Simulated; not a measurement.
# Two runs on B2P2H8

System: B2P2H8.
Method of run 1: RKS B2PLYP (frozen core)/def2-TZVP.

The geometry comes from this level: PBE-D4/def2-SVP. Text and figures count atoms from 1; the logs count them from 0 in places.

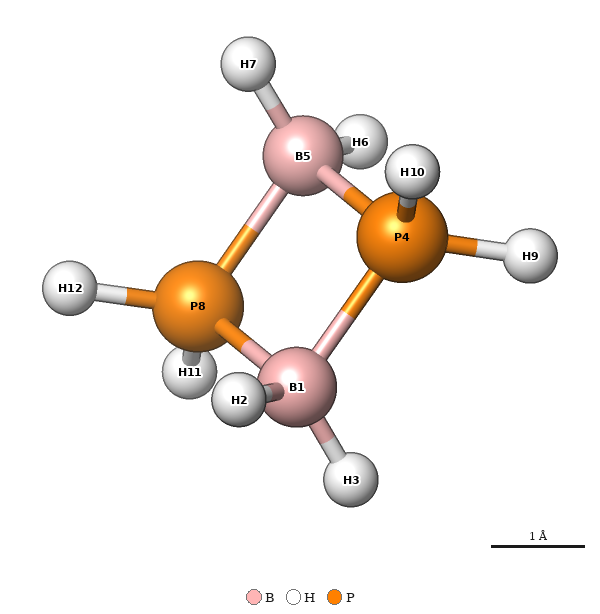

**Figure 1.** The structure (ball-and-stick view, seen at a tilt; atoms are numbered from 1 in the order of the input). Bond lengths as drawn: B–H 1.22 Å, B–P 1.99 Å and H–P 1.43 Å.

**Input, run 1**
```yaml
crystal:
  periodic: [false, false, false]
  atoms:
    - {symbol: B, position_ang: [-1.430886, 0.083074, -0.165194]}
    - {symbol: H, position_ang: [-1.947629, 0.783272, -1.022641]}
    - {symbol: H, position_ang: [-2.214900, -0.537185, 0.536806]}
    - {symbol: P, position_ang: [-0.041104, 1.043485, 0.880821]}
    - {symbol: B, position_ang: [1.431698, -0.078804, 0.160170]}
    - {symbol: H, position_ang: [1.965285, -0.773355, 1.011671]}
    - {symbol: H, position_ang: [2.201360, 0.548855, -0.551318]}
    - {symbol: P, position_ang: [0.040381, -1.047297, -0.876326]}
    - {symbol: H, position_ang: [-0.202952, 1.035454, 2.299840]}
    - {symbol: H, position_ang: [0.064474, 2.449412, 0.652418]}
    - {symbol: H, position_ang: [-0.066977, -2.450172, -0.630769]}
    - {symbol: H, position_ang: [0.201260, -1.056748, -2.295467]}
basis:
  gaussian: {orbitals: def2-TZVP, initial_orbitals: start.molden}
hamiltonian: {xc: {name: B2PLYP}}
scf: {omitted_lower_state_checks: [starts]}
```

Launched with:
```bash
dft run in.yaml --threads 4 --pin off --events-out ev --progress --plain --max-ram 3916MiB
```

Hardware: 4 threads of Intel Xeon @ 2.70GHz, 180 GiB of memory available, shared host.

**Output (run 1)**
```
Functional definition: B2PLYP
  parameter a = 0.53
  parameter c = 0.27
  exchange = (1 - a)*b88_x + a*exact_x
  correlation = (1 - c)*lyp_c + c*(mp2_os + mp2_ss)
these checks for a lower state are left out or cut short: starts
1228 factors; integrals over basis functions are off by at most 8.2e-4 eV
mean field evaluation 1: about -20047.2423 eV, gradient 1.0e1 eV
mean field evaluation 2: about -20047.3822 eV, gradient 1.9e-1 eV
mean field evaluation 4: about -20047.8038 eV, gradient 4.9e-3 eV
mean field evaluation 8: about -20047.8038 eV, gradient 1.3e-6 eV
mean field -20047.80377898 eV, -736.7431999882 hartree, gradient 1.7e-6 eV, S^2 0.000000; 0 other end points of the search recorded, 0 dependent functions left out
12 core orbitals not correlated: weight in the atoms' cores, before any rotation towards them, 1.000 or more for the frozen orbitals, at most 0.000 for the correlated occupied ones
reference -20047.80398222 eV, -736.7432074570 hartree; 12, 12 occupied and 160, 160 virtual orbitals, 1228 factors
second order -18.34435039 eV of doubles, -0.00000000 eV of singles
Total energy: -20052.75695683 eV, -736.9252259165 hartree
Checks for a lower state left out: starts
```

The input of run 2 differs as follows (lines with − go, lines with + come):
```diff
-hamiltonian: {xc: {name: B2PLYP}}
+hamiltonian: {xc: {name: PBE-QIDH}}
```

Predict how the results change.

The total energies belong to different methods, so their difference says nothing on which is more stable or more accurate. The functional changes from B2PLYP to PBE-QIDH.

**Output (run 2)**
```
Functional definition: PBE-QIDH
  parameter a = 3^(-1/3)
  parameter c = 1/3
  exchange = (1 - a)*pbe_x + a*exact_x
  correlation = (1 - c)*pbe_c + c*(mp2_os + mp2_ss)
these checks for a lower state are left out or cut short: starts
1228 factors; integrals over basis functions are off by at most 8.2e-4 eV
mean field evaluation 1: about -20041.3089 eV, gradient 1.8e1 eV
mean field evaluation 2: about -20041.5817 eV, gradient 3.7e-1 eV
mean field evaluation 4: about -20041.7407 eV, gradient 2.2e-3 eV
mean field evaluation 8: about -20041.7407 eV, gradient 2.4e-6 eV
mean field -20041.74070429 eV, -736.5203861029 hartree, gradient 2.3e-6 eV, S^2 0.000000; 0 other end points of the search recorded, 0 dependent functions left out
12 core orbitals not correlated: weight in the atoms' cores, before any rotation towards them, 1.000 or more for the frozen orbitals, at most 0.000 for the correlated occupied ones
reference -20041.74071978 eV, -736.5203866721 hartree; 12, 12 occupied and 160, 160 virtual orbitals, 1228 factors
second order -16.96529726 eV of doubles, -0.00000000 eV of singles
Total energy: -20047.39581887 eV, -736.7282077304 hartree
Checks for a lower state left out: starts
```

**The two runs side by side**

```tsv
quantity	run 1	run 2
outcome	converged	converged
total energy (hartree)	−736.925226	−736.728208
basis functions	184	184
wall time (shared host)	3.5 s	3.5 s
```
